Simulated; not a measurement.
**Quasiparticle gap of BeS (honeycomb bilayer)**

How far does one-shot GW move the PBEsol gap of BeS (honeycomb bilayer)?

Program: an electronic-structure code. Level of theory: PBEsol, then G0W0 on it, plane waves, PAW. Results are calculated unless marked as measured.

### Step 1. Set-up

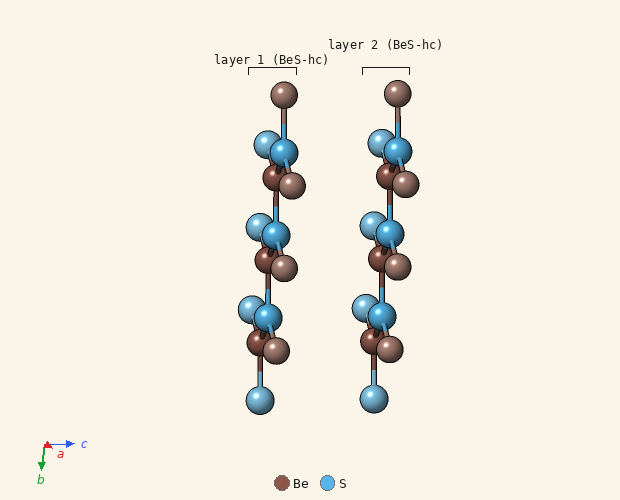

The cell as given, from the side, with the c axis across the page (beryllium brown, sulfur blue). 1×3×1 cells are drawn. Some periodic images of atoms are drawn too.

The cell holds 4 atoms: 2 Be and 2 S. Cell: a = 3.425 Å, b = 3.425 Å, c = 31.100 Å, α = 90.0°, β = 90.0°, γ = 120.0°. Regions: layer 1 (BeS-hc), 2 atoms (1 Be and 1 S); layer 2 (BeS-hc), 2 atoms (1 Be and 1 S). Vacuum lies along c.

The structure was relaxed with PBEsol-D3(BJ). The runs that relaxed it are not among those shown. The default PAW set here is soft_2. Its files were made with PBE. The Coulomb interaction is cut off across the vacuum.

### Step 2. Bands along the symmetry lines

Levels along a band path, at the cheap level, show where the edges lie and whether the meshes to come will hold them.

This step: DFT, PBEsol, plane waves, PAW.

input.yaml

```yaml
crystal:
  lattice:
    - [3.4248334337, 0.0, 0.0]
    - [-1.7124167168, 2.9659927573, 0.0]
    - [0.0, 0.0, 31.1]
  atoms:
    - { symbol: Be, position: [0.3333333333, 0.6666666667, 0.436898419] }
    - { symbol: S, position: [0.6666666667, 0.3333333333, 0.4366749205] }
    - { symbol: Be, position: [0.3333333333, 0.6666666667, 0.563101581] }
    - { symbol: S, position: [0.6666666667, 0.3333333333, 0.5633250795] }
  periodic: [true, true, false]
kpoints:
  mp_grid: { grid: [6, 6, 1] }
  band_path:
    path:
      - [0, 0, 0]
      - [0.5, 0, 0]
      - [0.3333333333333, 0.3333333333333, 0]
      - [0, 0, 0]
    npoints: 10
hamiltonian:
  xc: pbesol
scf:
  occupations: { method: fermi_dirac, width: 0.02 }
  n_extra_bands: 5
output:
  eigenvalues: true
  write_density: true
  write_potential: true
  elf: true
  volumetric_format: npy
```

Started as:

```
> dft run input.yaml --threads 4 --pin off --max-ram 17510MiB --backend cpu --events-out ev --progress --plain --runs-dir out
```

Numbers of over 12 decimals in the logs are rounded to 6 here.

Output:

```text
scf.n_extra_bands = 5 over 8 filled bands (N_el = 16.0): the run solves 13 bands
Engine: dft, aarch64-unknown-linux-gnu
Pseudopotentials: kind: paw
Pseudopotential: Be, paw, valence charge 2, recommended cutoff 420 eV (normal), Be.paw
Pseudopotential: S, paw, valence charge 6, recommended cutoff 420 eV (normal), S.paw
Functional definition: PBEsol
  exchange = pbesol_x
  correlation = pbesol_c
Crystal: 4 atoms, lattice volume = 315.915 Å³
Basis set: ecut = 420 eV, 6127 PW (Γ)
Bands: 13, of which v1, the nominal top of the filled ones, is band 8 counted from 1 (7 counted from 0)
Symmetry: 12 space group operations
Space group: P-6m2 (ITA 187), of the structure as read, at distance tolerance 6.8e-5 Å
k-points: 7 of 36 (time reversal used)
Non-local potential: Be, projectors of the file, l = 0: 2, l = 1: 2, l = 2: 1
Non-local potential: S, projectors of the file, l = 0: 2, l = 1: 2, l = 2: 2
PAW form: soft (Blöchl's): semilocal exchange-correlation on the pseudo side does not see the compensation charge
PAW frozen core: Be, regenerated for the run's functional, and the local potential with it (the file was generated under x = pbe(κ = 0.804, μ = 0.219515), c = pbe(β = 0.066725))
PAW frozen core: S, regenerated for the run's functional, and the local potential with it (the file was generated under x = pbe(κ = 0.804, μ = 0.219515), c = pbe(β = 0.066725))
PAW one-centre angular grid: Be, 110 points (default); XC on 64 Gauss nodes
PAW one-centre angular grid: S, 110 points (default); XC on 64 Gauss nodes
Initial density: superposition of atomic densities (neutral atoms: chi_scale 0, normalization atom), corrected by the library's trained network
Initial wavefunctions: pseudopotential atomic-orbital guess
Functional: x = pbesol(κ = 0.804, μ = 0.123457), c = pbesol(β = 0.046)
SCF iter   1: F=—  HF=-1953.734330 eV  |F-HF|=—  |Δ(HF+E_count)|=         —  Δρ=1.75e-3  dr2=3.05e-2  ethr=1.77e-3  ⟨swp⟩=17.4  Hψ=1138  notcnv=0
preconditioner: auto → none  [insulator: Δε(μ)=3.466 eV  Ē_g=10.623 eV  σ=0.020 eV  W_gap=1.00  n_scr=16 (ndim 8)  ℏωp=8.4 eV  f_vac=0.729  D(μ)=0.00/eV (n_scr^D=0)  ε∞_Penn≈1.6]
SCF iter   2: F=—  HF=-1953.727026 eV  |F-HF|=—  |Δ(HF+E_count)|=   7.30e-3  Δρ=8.45e-4  dr2=8.33e-3  ethr=1.90e-4  ⟨swp⟩=4.3  Hψ=264  notcnv=0  defer=8
SCF iter   3: F=—  HF=-1953.725764 eV  |F-HF|=—  |Δ(HF+E_count)|=   1.26e-3  Δρ=4.18e-4  dr2=1.81e-3  ethr=5.21e-5  ⟨swp⟩=3.9  Hψ=197  notcnv=0  defer=8
SCF iter   4: F=—  HF=-1953.725572 eV  |F-HF|=—  |Δ(HF+E_count)|=   1.92e-4  Δρ=1.95e-4  dr2=3.12e-4  ethr=1.13e-5  ⟨swp⟩=2.7  Hψ=138  notcnv=0  defer=7
SCF iter   5: F=—  HF=-1953.725644 eV  |F-HF|=—  |Δ(HF+E_count)|=   7.27e-5  Δρ=4.03e-5  dr2=7.89e-6  ethr=1.95e-6  ⟨swp⟩=2.6  Hψ=168  notcnv=0  defer=7
SCF iter   6: F=—  HF=-1953.725669 eV  |F-HF|=—  |Δ(HF+E_count)|=   2.49e-5  Δρ=1.14e-5  dr2=4.06e-7  ethr=4.93e-8  ⟨swp⟩=3.0  Hψ=177  notcnv=0  defer=7
SCF iter   7: F=-1953.725672 eV  HF=-1953.725672 eV  |F-HF|=3.14e-8  |Δ(HF+E_count)|=   3.21e-6  Δρ=1.25e-6  dr2=5.18e-9  ethr=6.25e-10  ⟨swp⟩=26.1  Hψ=640  notcnv=0
the search or the solves at the SCF's close seem to have found levels that the self-consistency loop had missed (the run counts 1). By its estimate they hold under 1e-12 electrons; where the run keeps them, the occupations were computed again with them
SCF 1 converged in 7 iterations: F = -1953.725672 eV  dr2 = 5.18e-9
  greatest PAW one-centre occupation: 0.845 electrons in one spin orbital (limit 2), on the S atom at site 3 (counted from 0), in its partial waves of l = 0
NSCF: frozen V_eff on 31 k-points
WARN: The output density's exchange-correlation potential varies sharply where the density is thin. Do not read a vacuum level from v_tot or v_xc, or from such a field of the output density. On a cell that repeats whose density bears no net charge and no dipole along the vacuum's axis use v_es (v_loc + v_h of the components); under efield.dipole_correction with no amplitude use v_es + v_field, which holds any externa [...]
SCF converged after 7 iterations
Free energy (F): -1953.725672 eV
Harris-Foulkes:  -1953.725672 eV  (|F-HF|=3.14e-8)
Internal energy: -1953.725672 eV  (E = F + TS)
E sigma→0 (E₀):  -1953.725672 eV
Fermi energy:    -4.455613 eV
--- Per-component energies (eV) ---
  E_band       = -175.132732
  E_kinetic    = 254.556640
  E_local      = -12767.660855  (includes V_loc(G=0)·N_el)
  E_nonlocal   = 66.546507
  E_hartree    = 6249.700778
  E_xc         = -230.526373
  E_vxc        = -215.012665  (∫ρ·V_xc dr)
  E_paw        = -1283.185902  (= ΣΔE_a)
  E_vpaw       = -12.965395  (= ΣTr[D̂ρ^β])
  E_aug_tail   = 0.000002  (compensation charges beyond the density's cutoff)
  E_ewald      = 5756.700570
  E_core_change = 0.142961  (= ΣΔE_core)
  E_smearing   = -0.000000  (= −TS)
  E_closure    = -0.000000  (closes the sum)
  Σ components = -1953.725672   (vs F -1953.725672, Δ=0.00e0)
--- Band table (eV; the first three rows and the last of 7) ---
  k-point 0: bands = [... 4 lower, -7.0347, -7.0347, -6.9948, -6.9948, -1.6320 (-1.6320°), -0.7055 (-0.7067°), 0.0110, 0.0110, ... 1 higher]
  k-point 1: bands = [... 4 lower, -8.2321, -7.8905, -7.5002, -7.4549, -1.1265 (-1.1265°), -0.4967 (-0.4968°), -0.1967 (-0.1973°), -0.0003, ... 1 higher]
  k-point 2: bands = [... 4 lower, -8.2109, -8.1596, -7.8274, -7.0802, -1.4733, -1.0664, -0.8155, -0.3916, ... 1 higher]
  k-point 6: bands = [... 4 lower, -10.2957, -10.1557, -6.7917, -6.2064, -2.5199, -1.4199, 0.8012, 2.1881, ... 1 higher]
  ° read free of the cell's end (the report's vacuum.weakly_bound_levels)
```

Wall time 3 s (4 threads of Arm Neoverse V1, shared host); peak memory 0.46 GiB; 11 s of CPU time.

This step gave:

```yaml
filled_bands: 8
gap: 3.510 eV
valence_top_at: K
conduction_bottom_at: M
least_direct_gap: 3.687 eV
cell_height: 31.1 Å
thickness_between_outer_atoms: 3.939 Å
ionisation_potential_top_face: 6.206 eV
electron_affinity_top_face: 2.697 eV
```

The gap is indirect, with the least direct gap 0.18 eV higher.

The electronic bands at the labelled points (eV, zero at the top of the highest nominally filled band; v1 is the highest filled band, c1 the lowest empty one):

```
point     v4     v3     v2     v1    c1    c2    c3    c4
    Γ  -0.83  -0.83  -0.79  -0.79  4.57  5.50  6.22  6.22
    M  -2.29  -2.24  -0.93  -0.29  3.51  4.68  4.99  5.31
    K  -4.09  -3.95  -0.59   0.00  3.69  4.79  7.01  8.39
    Γ  -0.83  -0.83  -0.79  -0.79  4.57  5.50  6.22  6.22
```

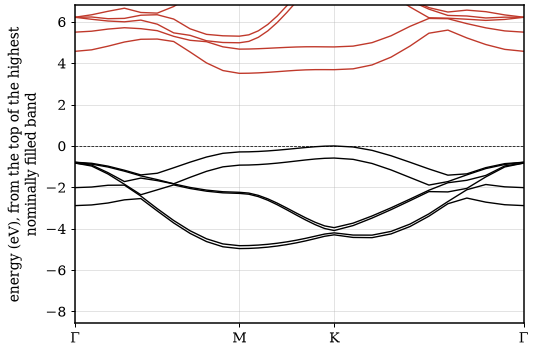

Electronic bands along the path; lines of filled and empty bands in two colours.

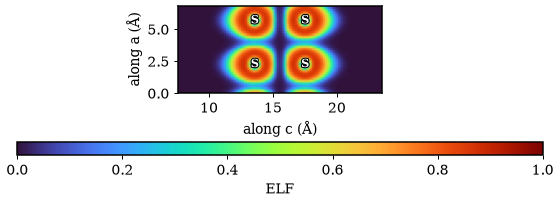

ELF in the ca plane at fractional y = 0.333, with atoms of S within 0.2 Å of it. It is the smooth field of the valence electrons, not physical close to the nuclei. The far vacuum is left out of the map.

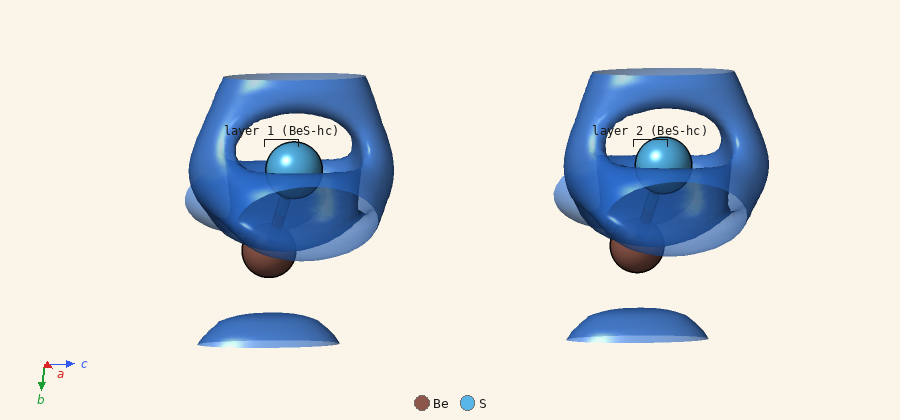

Surface of ELF = 0.85.

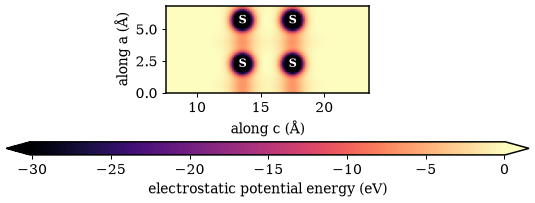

Electrostatic potential energy in the ca plane at fractional y = 0.333, with atoms of S within 0.2 Å of it. With pseudopotentials it is smooth inside the atoms' cores, unlike the true potential. The far vacuum is left out of the map.

### Step 3. One-shot GW

Now the one-shot GW correction: screening in the RPA, then the self-energy of the levels asked for.

This step: G0W0 on PBEsol, plane waves, PAW.

input.yaml, the sections that differ from step 2:

```yaml
kpoints:
  mp_grid: { grid: [6, 6, 1] }
scf:
  occupations: { method: fixed }
  convergence: { dr2_threshold: 1.0e-10 }
gw:
  n_empty_bands: 465
  ecut_chi: 75.0
  qp_bands: [v2, c2]
  qp_kpoints: band_edges
  screening: { model: contour_deformation }
# crystal, hamiltonian: as in step 2
# output: removed
```

Output:

```text
[...]
Crystal: 4 atoms, lattice volume = 315.915 Å³
Basis set: ecut = 420 eV, 6127 PW (Γ)
Bands: 12, of which v1, the nominal top of the filled ones, is band 8 counted from 1 (7 counted from 0)
Symmetry: 12 space group operations
[...]
k-points: 7 of 36 (time reversal used)
[...]
SCF iter   1: F=—  HF=-1953.734416 eV  |F-HF|=—  |Δ(HF+E_count)|=         —  Δρ=1.88e-3  dr2=3.29e-2  ethr=1.77e-3  ⟨swp⟩=7.4  Hψ=656  notcnv=0  defer=13
[...]
SCF iter   9: F=-1953.725672 eV  HF=-1953.725672 eV  |F-HF|=6.59e-12  |Δ(HF+E_count)|=  1.63e-10  Δρ=2.59e-8  dr2=2.67e-12  ethr=1.00e-12  ⟨swp⟩=25.7  Hψ=843  notcnv=0
[...]
SCF 1 converged in 9 iterations: F = -1953.725672 eV  dr2 = 2.67e-12
[...]
NSCF: frozen V_eff on 7 k-points
WARN: eigensolver did not converge (k=3): 2 band(s) unlocked after 6 eigensolves, warm-restarted (20 sweeps on the last) at ethr=8.50e-12 eV (storage-precision floor; scheduled 1.00e-12 eV) (lowest unlocked band 476, counted from 0; max residual 2.14e-4 eV among the unlocked bands, 2.14e-4 eV over every band; other slots of this pass that fall short are told together in one closing line; warning suppressed until the next SCF loop or pass starts)
G₀W₀ screening: q 1/7
[... further progress lines ...]
SCF converged after 9 iterations
Free energy (F): -1953.725672 eV
[...]
Internal energy: -1953.725672 eV  (E = F + TS)
E sigma→0 (E₀):  -1953.725672 eV
Fermi energy:    -6.206501 eV
[...]
--- Band table (eV; the first three rows and the last of 7) ---
  k-point 0: bands = [... 4 lower, -7.0348, -7.0348, -6.9949, -6.9949, -1.6323 (-1.6323°), -0.7068, 0.0109, 0.0109]
  k-point 1: bands = [... 4 lower, -8.2321, -7.8905, -7.5003, -7.4550, -1.1268 (-1.1268°), -0.4971 (-0.4972°), -0.1973, -0.0019]
  k-point 2: bands = [... 4 lower, -8.2110, -8.1597, -7.8275, -7.0803, -1.4734, -1.0665, -0.8156, -0.3917]
  k-point 6: bands = [... 4 lower, -10.2958, -10.1557, -6.7918, -6.2065, -2.5200, -1.4200, 0.8010, 2.1880]
  ° read free of the cell's end (the report's vacuum.weakly_bound_levels)
--- G₀W₀: contour deformation, 6 samples at zero and on the imaginary axis and 2 off it, 36 q-points, 465 empty bands' worth ---
  eigenvalues of the whole cell's RPA ε∞ on this k-mesh (on a slab, of 1 + 4πα/V) = 1.1500, 1.8117, 1.8117; static W/v taken at q = 0 is 0.683285
  band pass: the eigensolver left bands unlocked in 1 slot; of largest residual, k=3: 1 band unlocked, the lowest band 477 (counted from 1), max residual 2.14e-4 eV over all its bands; `*` marks the rows of those k-points, and any row can be off: every row's sums read bands of every k-point
  gw.qp_kpoints: band_edges: 5 of 7 stored k-points solved, in 1 pass; an edge of the gap read off the rows below is read off those points alone
    valence top: of the k-points left out ik 2 came nearest to being solved in a further pass, in band 8 (counted from 1, as in the quasiparticle table): it holds the edge there only if its correction is more favourable than any solved in that band by at least 0.864 eV; those differ by 0.041 eV
    conduction bottom: of the k-points left out ik 2 came nearest to being solved in a further pass, in band 10 (counted from 1, as in the quasiparticle table): it holds the edge there only if its correction is more favourable than any solved in that band by at least 1.236 eV; those differ by 0.597 eV
    ik  band        ε_KS         Σx   Σc(E_QP)       V_xc       Z   E_QP_lin       E_QP  E_QP is
     0     7     -6.9949   -18.7359     1.9416   -15.5718  0.7860    -8.2377    -8.2173  root
     0     8     -6.9949   -18.7359     1.9416   -15.5718  0.7860    -8.2377    -8.2173  root
     0     9     -1.6323    -3.7139    -2.7626    -7.1565  0.8436    -0.9469    -0.9523  root
     0    10     -0.7068    -2.5390    -1.9930    -5.0676  0.8731    -0.1683    -0.1713  root
     1     7     -7.5003   -18.4612     2.0607   -15.1429  0.7818    -8.7813    -8.7578  root
     1     8     -7.4550   -18.5087     2.0506   -15.2075  0.7820    -8.7286    -8.7055  root
     1     9     -1.1268    -4.1390    -2.9681    -7.9430  0.8343    -0.2821    -0.2909  root
     1    10     -0.4971    -5.0676    -3.2165    -9.4162  0.8232     0.6527     0.6350  root
     3     7     -7.1348   -16.7698     2.0827   -13.3449  0.7683    -8.5120    -8.4770  root *
     3     8     -6.4962   -17.3293     1.9095   -14.1570  0.7741    -7.7852    -7.7590  root *
     3     9     -2.6968    -4.1126    -3.2218    -8.2646  0.8159    -1.7558    -1.7667  root *
     3    10     -1.5269    -4.2630    -3.5291    -8.8658  0.8053    -0.4353    -0.4533  root *
     5     7     -7.1834   -16.6014     2.0630   -13.1976  0.7683    -8.5594    -8.5242  root
     5     8     -6.5290   -17.2186     1.8975   -14.0582  0.7741    -7.8183    -7.7920  root
     5     9     -2.2905    -4.4350    -3.3414    -8.7427  0.8096    -1.3114    -1.3242  root
     5    10     -1.1945    -4.4343    -3.6479    -9.1710  0.7990    -0.0852    -0.1058  root
     6     7     -6.7918   -17.1815     2.0013   -13.8684  0.7714    -8.1345    -8.1035  root
     6     8     -6.2065   -17.6643     1.8419   -14.5902  0.7762    -7.4623    -7.4388  root
     6     9     -2.5200    -3.9430    -3.4370    -8.3490  0.8091    -1.5381    -1.5510  root
     6    10     -1.4200    -4.0739    -3.7420    -8.9062  0.7981    -0.3096    -0.3298  root
```

Run time: 3.8 min. Hardware: 4 threads; peak memory 4.4 GiB.

This step gave:

| Property | Result |
| --- | --- |
| bands summed | 473 |
| plane waves in the screening matrix | 505 |
| q-points in the mesh | 36 |
| G0W0 gap on the mesh | 5.672 eV |
| k of the valence top | 0.3333, 0.3333, 0 |
| k of the conduction bottom | 0, -0.5, 0 |
| starting gap on the mesh | 3.510 eV |
| Z at the valence top | 0.7762 |
| Z at the conduction bottom | 0.8159 |
| least direct G0W0 gap on the computed points | 5.888 eV |

The gap on the mesh goes from 3.51 eV to 5.67 eV, a correction of +2.16 eV. Between the two edge states, bare exchange in place of the xc potential would open the gap by 7.23 eV, and correlation takes back 5.06 eV.

(Part 1 of 2 ends here.)

[Paths, hosts, dates, memory and timing lines, banners, echoed tables and standing remarks are left out of the program output.]

[Logs are printed without paths, hosts, clocks, repeated set-up lines and the standing remarks that a program may print on its own settings, such as how far it seeks lower states.]

[Runs of the session that timed out or met a known fault of the program may be left out.]

[Cells called generated may have been cut or substituted from an entry of the Crystallography Open Database or the Materials Project.]

[Hosts, paths, dates, database ids (printed as entryN), source tags and the programs' standing remarks are cut or masked in the printed files.]
